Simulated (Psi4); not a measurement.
## Property calculation, with input and output: CH₈BNSi

The run: property calculation of CH₈BNSi, SMILES BN(C)[SiH3]. Method and program: B3LYP/cc-pVDZ, RKS (Psi4 1.11).

The geometry comes from this level: PBE0-D4/def2-TZVP.

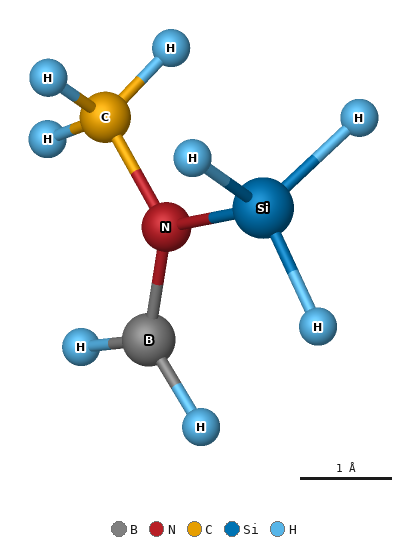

*The structure as given in the input (ball-and-stick view, seen at a tilt).*

Bond lengths as drawn: B–H 1.20 Å, B–N 1.40 Å, C–H 1.09 Å, C–N 1.46 Å, H–Si 1.48 to 1.49 Å and N–Si 1.75 Å.

Input file (job.inp)
```
memory 1600 MB

molecule mol {
  0 1
  B      1.68147831     1.57527570     2.08663559
  N      0.13379261     0.25756967     0.40629112
  C     -2.57494082    -0.01795240     0.83261333
  Si     1.30939123    -1.16747280    -2.33815813
  H      3.89472554     1.74629591     1.64916399
  H      0.76496114     2.51106807     3.93705541
  H     -3.10557591     0.93428060     2.58023205
  H     -3.66228923     0.80880278    -0.72111949
  H     -3.10689872    -2.01161346     0.98435834
  H      0.75135511    -3.92326041    -2.26861621
  H      4.06328911    -0.72414305    -2.50369814
  H     -0.00415740    -0.09297453    -4.58088510
  units bohr
  symmetry c1
}

set {
  basis                cc-pVDZ
  puream               true
  scf_type             pk
  dft_radial_points    99
  dft_spherical_points 590
}

e, wfn = energy('b3lyp', return_wfn=True)
oeprop(wfn, 'DIPOLE', 'QUADRUPOLE', 'MULLIKEN_CHARGES', 'LOWDIN_CHARGES')
print_variables()
```

Hardware: 1 thread of Intel Xeon (Sapphire Rapids), 16 GiB of memory available, shared host.

Launch command:
```bash
psi4 -n 1 job.inp job.out
```

Log
```
Psi4 1.11 release

   => Loading Basis Set <=

    Name: CC-PVDZ
    Role: ORBITAL
    Keyword: BASIS

         ---------------------------------------------------------
                                   SCF
                              RKS Reference
                        1 Threads,   1525 MiB Core
         ---------------------------------------------------------

  ==> Geometry <==

    Molecular point group: c1
    Full point group: C1

    Geometry (in Bohr), charge = 0, multiplicity = 1:

       Center              X                  Y                   Z               Mass
    ------------   -----------------  -----------------  -----------------  -----------------
         B            1.329521551349     1.748928884607     2.465710173526    11.009305360000
         N           -0.218164148651     0.431222854607     0.785365703526    14.003074004430
         C           -2.926897578651     0.155700784607     1.211687913526    12.000000000000
         SI           0.957434471349    -0.993819615393    -1.959083546474    27.976926534650
         H            3.542768781349     1.919949094607     2.028238573526     1.007825032230
         H            0.413004381349     2.684721254607     4.316129993526     1.007825032230
         H           -3.457532668651     1.107933784607     2.959306633526     1.007825032230
         H           -4.014245988651     0.982455964607    -0.342044906474     1.007825032230
         H           -3.458855478651    -1.837960275393     1.363432923526     1.007825032230
         H            0.399398351349    -3.749607225393    -1.889541626474     1.007825032230
         H            3.711332351349    -0.550489865393    -2.124623556474     1.007825032230
         H           -0.356114158651     0.080678654607    -4.201810516474     1.007825032230

  Running in c1 symmetry.

  Rotational constants: A =      0.29082  B =      0.15824  C =      0.10838 [cm^-1]
  Rotational constants: A =   8718.46219  B =   4743.90562  C =   3249.28608 [MHz]
  Nuclear repulsion =  161.213784732068376

  Charge       = 0
  Multiplicity = 1
  Electrons    = 40
  Nalpha       = 20
  Nbeta        = 20

  ==> Algorithm <==

  SCF Algorithm Type is PK.
  DIIS enabled.
  MOM disabled.
  Fractional occupation disabled.
  Guess Type is SAD.
  Energy threshold   = 1.00e-06
  Density threshold  = 1.00e-06
  Integral threshold = 1.00e-12

  ==> Primary Basis <==

  Basis Set: CC-PVDZ
    Blend: CC-PVDZ
    Number of shells: 50
    Number of basis functions: 100
    Number of Cartesian functions: 104
    Spherical Harmonics?: true
    Max angular momentum: 2

  ==> DFT Potential <==

   => LibXC <=

    Version 7.1.2

   => Composite Functional: B3LYP <=

    B3LYP Hyb-GGA Exchange-Correlation Functional

    Deriv               =              1
    GGA                 =           TRUE
    Meta                =          FALSE

    Exchange Hybrid     =           TRUE
    MP2 Hybrid          =          FALSE

   => Exchange Functionals <=

    0.0800   Slater exchange
    0.7200         Becke 88

   => Exact (HF) Exchange <=

    0.2000               HF

   => Correlation Functionals <=

    0.1900   Vosko, Wilk & Nusair (VWN5_RPA)
    0.8100   Lee, Yang & Parr

   => LibXC Density Thresholds  <==

    XC_HYB_GGA_XC_B3LYP:  1.00E-15

   => Molecular Quadrature <=

    Radial Scheme          =       TREUTLER
    Pruning Scheme         =           NONE
    Nuclear Scheme         =       TREUTLER

    Blocking Scheme        =         OCTREE
    BS radius alpha        =              1
    Pruning alpha          =              1
    Radial Points          =             99
    Spherical Points       =            590
    Total Points           =         658444
    Total Blocks           =           4612
    Max Points             =            256
    Max Functions          =            100
    Weights Tolerance      =       1.00E-15

  ==> Integral Setup <==

  Using in-core PK algorithm.
   Calculation information:
      Number of atoms:                  12
      Number of AO shells:              50
      Number of primitives:            156
      Number of atomic orbitals:       104
      Number of basis functions:       100

      Integral cutoff                 1.00e-12
      Number of threads:                 1

  Performing in-core PK
  Using 25507550 doubles for integral storage.
  We computed 801889 shell quartets total.
  Whereas there are 813450 unique shell quartets.

  ==> DiskJK: Disk-Based J/K Matrices <==

    J tasked:                  Yes
    K tasked:                  Yes
    wK tasked:                  No
    Memory [MiB]:              762
    Schwarz Cutoff:          1E-12

  Cached 20.0% of DFT collocation blocks in 0.328 [GiB].

  Minimum eigenvalue in the overlap matrix is 7.0932080610E-03.
  Reciprocal condition number of the overlap matrix is 1.2563052611E-03.
    Using symmetric orthogonalization.

  ==> Pre-Iterations <==

  SCF Guess: Superposition of Atomic Densities via on-the-fly atomic UHF (no occupation information).

   -------------------------
    Irrep   Nso     Nmo
   -------------------------
     A        100     100
   -------------------------
    Total     100     100
   -------------------------

  ==> Iterations <==

                        Total Energy        Delta E     RMS |[F,P]|

   @RKS iter SAD:  -411.42114022716936   -4.11421e+02   0.00000e+00
   @RKS iter   1:  -411.78320636675363   -3.62066e-01   7.29218e-03 ADIIS/DIIS
   @RKS iter   2:  -411.34301997160367    4.40186e-01   1.16792e-02 ADIIS/DIIS
   @RKS iter   3:  -412.05397159833569   -7.10952e-01   1.69653e-03 ADIIS/DIIS
   @RKS iter   4:  -412.06690275967594   -1.29312e-02   5.49515e-04 ADIIS/DIIS
   @RKS iter   5:  -412.06832975532927   -1.42700e-03   1.30589e-04 ADIIS/DIIS
   @RKS iter   6:  -412.06841476445334   -8.50091e-05   2.95836e-05 DIIS
   @RKS iter   7:  -412.06842012317168   -5.35872e-06   4.94911e-06 DIIS
   @RKS iter   8:  -412.06842026826706   -1.45095e-07   1.18213e-06 DIIS
   @RKS iter   9:  -412.06842027745643   -9.18936e-09   1.12505e-07 DIIS
  Energy and wave function converged.

  ==> Post-Iterations <==

   Electrons on quadrature grid:
      Ntotal   =   40.0000015164 ; deviation = 1.516e-06

    Orbital Energies [Eh]
    ---------------------

    Doubly Occupied:

       1A    -66.156183     2A    -14.331426     3A    -10.222234
       4A     -6.743315     5A     -5.302642     6A     -3.661963
       7A     -3.660514     8A     -3.660297     9A     -0.896464
      10A     -0.683896    11A     -0.565182    12A     -0.502425
      13A     -0.448418    14A     -0.446444    15A     -0.408914
      16A     -0.360333    17A     -0.356739    18A     -0.352043
      19A     -0.310800    20A     -0.280865

    Virtual:

      21A     -0.001273    22A      0.025109    23A      0.056655
      24A      0.070288    25A      0.078570    26A      0.100585
      27A      0.119503    28A      0.126852    29A      0.152406
      30A      0.168702    31A      0.195448    32A      0.233978
      33A      0.266542    34A      0.273174    35A      0.305211
      36A      0.314026    37A      0.327479    38A      0.352184
      39A      0.382613    40A      0.397736    41A      0.447081
      42A      0.447240    43A      0.475075    44A      0.489306
      45A      0.538208    46A      0.539386    47A      0.590273
      48A      0.611069    49A      0.616372    50A      0.635786
      51A      0.665942    52A      0.693827    53A      0.694338
      54A      0.725853    55A      0.798210    56A      0.823386
      57A      0.852778    58A      0.876037    59A      0.917009
      60A      0.927181    61A      1.067755    62A      1.103546
      63A      1.142152    64A      1.147409    65A      1.229683
      66A      1.241533    67A      1.302329    68A      1.380575
      69A      1.401709    70A      1.406903    71A      1.449334
      72A      1.542088    73A      1.545485    74A      1.552226
      75A      1.570915    76A      1.610652    77A      1.633868
      78A      1.662580    79A      1.686612    80A      1.728083
      81A      1.744418    82A      1.785245    83A      1.853956
      84A      1.871553    85A      1.935790    86A      1.955210
      87A      2.011619    88A      2.012846    89A      2.060809
      90A      2.084020    91A      2.111557    92A      2.226010
      93A      2.350224    94A      2.391126    95A      2.420552
      96A      2.463140    97A      2.494562    98A      2.551149
      99A      2.596765   100A      2.759216

    Final Occupation by Irrep:
              A
    DOCC [    20 ]
    NA   [    20 ]
    NB   [    20 ]

  @RKS Final Energy:  -412.06842027745643

   => Energetics <=

    Nuclear Repulsion Energy =            161.2137847320683761
    One-Electron Energy =                -884.5316480944882187
    Two-Electron Energy =                 343.8482599357844833
    DFT Exchange-Correlation Energy =     -32.5988168508210450
    Empirical Dispersion Energy =           0.0000000000000000
    VV10 Nonlocal Energy =                  0.0000000000000000
    Total Energy =                       -412.0684202774564255

Computation Completed

Properties will be evaluated at   0.000000,   0.000000,   0.000000 [a0]

Properties computed using the SCF density matrix

 Multipole Moments:

 ------------------------------------------------------------------------------------
     Multipole            Electronic (a.u.)      Nuclear  (a.u.)        Total (a.u.)
 ------------------------------------------------------------------------------------

 L = 1.  Multiply by 2.5417464519 to convert [e a0] to [Debye]
 Dipole X            :          1.7594055           -2.2570886           -0.4976831
 Dipole Y            :          0.3271406           -0.5783841           -0.2512435
 Dipole Z            :         -0.0325380           -0.2218439           -0.2543819
 Magnitude           :                                                    0.6127984

 ------------------------------------------------------------------------------------

	total time  =         33 seconds =       0.55 minutes

Properties will be evaluated at   0.000000,   0.000000,   0.000000 [a0]
OEProp: No title given, name of density matrix used for the following properties is 'SCF density'

 Multipole Moments:

 ------------------------------------------------------------------------------------
     Multipole            Electronic (a.u.)      Nuclear  (a.u.)        Total (a.u.)
 ------------------------------------------------------------------------------------

 L = 1.  Multiply by 2.5417464519 to convert [e a0] to [Debye]
 Dipole X            :          1.7594055           -2.2570886           -0.4976831
 Dipole Y            :          0.3271406           -0.5783841           -0.2512435
 Dipole Z            :         -0.0325380           -0.2218439           -0.2543819
 Magnitude           :                                                    0.6127984

 L = 2.  Multiply by 1.3450342976 to convert [e a0^2] to [Debye ang]
 Quadrupole XX       :       -165.8164414          140.2197060          -25.5967355
 Quadrupole XY       :          1.4645744           -2.1638395           -0.6992651
 Quadrupole XZ       :         42.7476816          -44.0970758           -1.3493943
 Quadrupole YY       :        -88.2980363           61.4022439          -26.8957924
 Quadrupole YZ       :        -77.1131454           76.1561391           -0.9570063
 Quadrupole ZZ       :       -183.8005968          156.4732448          -27.3273520
 Traceless XX        :        -19.8447499           20.8546411            1.0098912
 Traceless YY        :         57.6736552          -57.9628210           -0.2891658
 Traceless ZZ        :        -37.8289053           37.1081799           -0.7207254

 ------------------------------------------------------------------------------------
  Mulliken Charges: (a.u.)
   Center  Symbol    Alpha    Beta     Spin     Total
       1     B     2.49429  2.49429  0.00000  0.01141
       2     N     3.58179  3.58179  0.00000 -0.16359
       3     C     2.95594  2.95594  0.00000  0.08811
       4    SI     6.82528  6.82528  0.00000  0.34943
       5     H     0.53984  0.53984  0.00000 -0.07967
       6     H     0.54158  0.54158  0.00000 -0.08316
       7     H     0.48531  0.48531  0.00000  0.02939
       8     H     0.48408  0.48408  0.00000  0.03183
       9     H     0.48407  0.48407  0.00000  0.03187
      10     H     0.53982  0.53982  0.00000 -0.07963
      11     H     0.52817  0.52817  0.00000 -0.05635
      12     H     0.53982  0.53982  0.00000 -0.07964

   Total alpha = 20.00000, Total beta = 20.00000, Total charge =  0.00000

  Lowdin Charges: (a.u.)
   Center  Symbol    Alpha    Beta     Spin     Total
       1     B     2.60870  2.60870  0.00000 -0.21740
       2     N     3.46511  3.46511  0.00000  0.06978
       3     C     3.00901  3.00901  0.00000 -0.01802
       4    SI     6.81565  6.81565  0.00000  0.36870
       5     H     0.51767  0.51767  0.00000 -0.03533
       6     H     0.51992  0.51992  0.00000 -0.03984
       7     H     0.48189  0.48189  0.00000  0.03622
       8     H     0.48650  0.48650  0.00000  0.02701
       9     H     0.48648  0.48648  0.00000  0.02703
      10     H     0.53943  0.53943  0.00000 -0.07887
      11     H     0.53021  0.53021  0.00000 -0.06042
      12     H     0.53944  0.53944  0.00000 -0.07887

  Total alpha = 20.00000, Total beta = 20.00000, Total charge =  0.00000

  Variable Map:
  ----------------------------------------------------------------------------
  "CURRENT ENERGY"              =>    -412.068420277456
  "CURRENT REFERENCE ENERGY"    =>    -412.068420277456
  "DD SOLVATION ENERGY"         =>       0.000000000000
  "DFT FUNCTIONAL TOTAL ENERGY" =>    -412.068420277456
  "DFT TOTAL ENERGY"            =>    -412.068420277456
  "DFT VV10 ENERGY"             =>       0.000000000000
  "DFT XC ENERGY"               =>     -32.598816850821
  "GRID ELECTRONS ALPHA"        =>      20.000000758180
  "GRID ELECTRONS BETA"         =>      20.000000758180
  "GRID ELECTRONS TOTAL"        =>      40.000001516360
  "NUCLEAR REPULSION ENERGY"    =>     161.213784732068
  "ONE-ELECTRON ENERGY"         =>    -884.531648094488
  "PCM POLARIZATION ENERGY"     =>       0.000000000000
  "PE ENERGY"                   =>       0.000000000000
  "SCF ITERATION ENERGY"        =>    -412.068420277456
  "SCF ITERATIONS"              =>       9.000000000000
  "SCF TOTAL ENERGY"            =>    -412.068420277456
  "TWO-ELECTRON ENERGY"         =>     343.848259935784
  "XC GRID RADIAL POINTS"       =>      99.000000000000
  "XC GRID SPHERICAL POINTS"    =>     590.000000000000
  "XC GRID TOTAL POINTS"        =>  658444.000000000000

  Array Variable Map:
  ----------------------------------------------------------------------------
  "CURRENT DIPOLE"              =>      -0.497683053008 ... -0.254381852309 1 by 3
  "DIPOLE"                      =>      -0.497683053008 ... -0.254381852309 1 by 3
  "QUADRUPOLE"                  =>     -25.596735453878 ... -27.327352018862 1 by 6
  "SCF DIPOLE"                  =>      -0.497683053008 ... -0.254381852309 1 by 3
  "SCF TOTAL ENERGIES"          =>    -411.421140227169 ... -412.068420277456 1 by 10

    Psi4 run time: 0:00:33.05
```

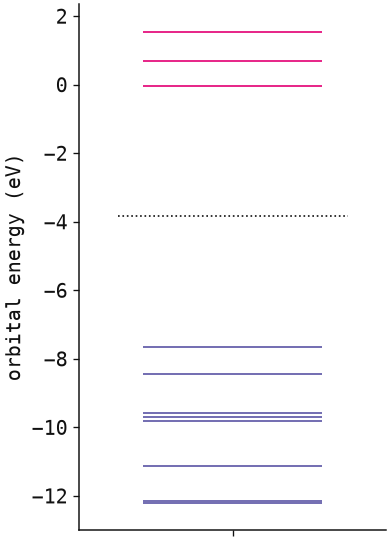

*Orbital energies near the frontier; the dotted line parts filled from empty levels, and levels within 0.02 eV of each other stand side by side.*

Highest filled −7.64 eV, lowest empty −0.03 eV, 7.61 eV apart.

Summary

- outcome: converged
- total energy: −412.068420 hartree
- basis functions: 100
- HOMO: −7.64 eV
- LUMO: −0.03 eV
- dipole moment: 1.56 D
- wall time: 35 s
- peak memory: 0.87 GiB
